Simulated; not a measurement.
**BeCdCu3: one candidate of a structure search**

The task: take a trial cell of BeCdCu3 to zero force and stress.

Computed with an electronic-structure code (DFT PBE, scalar-relativistic, plane waves, PAW, unless a step's input says otherwise).

**1. The system as given**

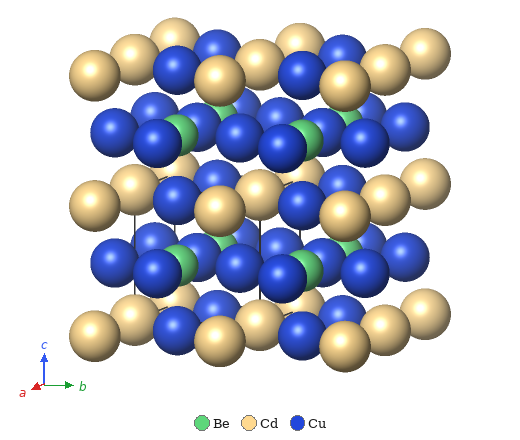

The starting structure, seen slightly off an axis (beryllium green, cadmium orange, copper blue). 2×2×2 cells are drawn. Atoms on the faces are drawn again on the opposite ones.

As a file:

```cif
data_structure
_symmetry_space_group_name_H-M 'P 1'
_symmetry_Int_Tables_number 1
_cell_length_a 3.9749
_cell_length_b 3.9749
_cell_length_c 3.9749
_cell_angle_alpha 90.000
_cell_angle_beta 90.000
_cell_angle_gamma 90.000
_cell_volume 62.80
loop_
_atom_site_label
_atom_site_type_symbol
_atom_site_fract_x
_atom_site_fract_y
_atom_site_fract_z
_atom_site_occupancy
Be1 Be 0.50000 0.50000 0.50000 1
Cd1 Cd 0.00000 0.00000 0.00000 1
Cu1 Cu 0.00000 0.50000 0.50000 1
Cu2 Cu 0.50000 0.00000 0.50000 1
Cu3 Cu 0.50000 0.50000 0.00000 1
```

The cell is invented: species swapped into a database cell of LuBPd3 (Pm-3m, No. 221), with Cd on the Lu sites, Be on the B sites and Cu on the Pd sites. The dimensions are guesses.

**2. Probe: one point on a coarse mesh**

Input file input.yaml:

```yaml
crystal:
  lattice:
    - [3.97487037, 0.0, 0.0]
    - [0.0, 3.97487037, 0.0]
    - [0.0, 0.0, 3.97487037]
  atoms:
    - { symbol: Be, position: [0.5, 0.5, 0.5] }
    - { symbol: Cd, position: [0.0, 0.0, 0.0] }
    - { symbol: Cu, position: [0.0, 0.5, 0.5] }
    - { symbol: Cu, position: [0.5, 0.0, 0.5] }
    - { symbol: Cu, position: [0.5, 0.5, 0.0] }
basis:
  ecutwfc: 420
kpoints:
  mp_grid: { grid: [4, 4, 4] }
hamiltonian:
  xc: pbe
scf:
  occupations: { method: gaussian, width: 0.1 }
  lower_state_search: "off"
output:
  forces: true
  stress: true
  eigenvalues: true
```

Run with:

```sh
$ dft run input.yaml --threads 1 --pin off --max-ram 2560MiB --backend cpu --events-out ev --progress --plain --runs-dir out
```

The log of the run, cut to the lines that bear on the results:

```text
[...]
SCF converged after 8 iterations
Free energy (F): -28220.890775 eV
[...]
E sigma→0 (E₀):  -28220.883241 eV
Entropy (-TS):   -0.015069 eV (-3.014 meV/atom)
Fermi energy:    15.848860 eV
[...]
--- Forces (eV/Å), atoms counted from 1 ---
  atom   1  Be     0.00000000    -0.00000000     0.00000000
  atom   2  Cd    -0.00000000     0.00000000    -0.00000000
  atom   3  Cu     0.00000000     0.00000000    -0.00000000
  atom   4  Cu     0.00000000    -0.00000000    -0.00000000
  atom   5  Cu    -0.00000000    -0.00000000    -0.00000000
[...]
--- Stress (GPa, compression-positive) ---
       13.444076      -0.000000       0.000000
       -0.000000      13.444076       0.000000
       -0.000000       0.000000      13.444076
  P = ⅓ Tr σ = 13.4441 GPa (134.441 kbar)
--- Band table (eV; the first three rows and the last of 10) ---
[...]
```

It took 2.3 s on 1 thread of Arm Neoverse V1, shared host; peak memory 0.33 GiB.

The probe gives pressure 13.4 GPa, largest force 0.00 eV/Å, gap on this mesh none (metal). A cheap, loose relaxation comes first.

(Continued in part 2 of 3.)
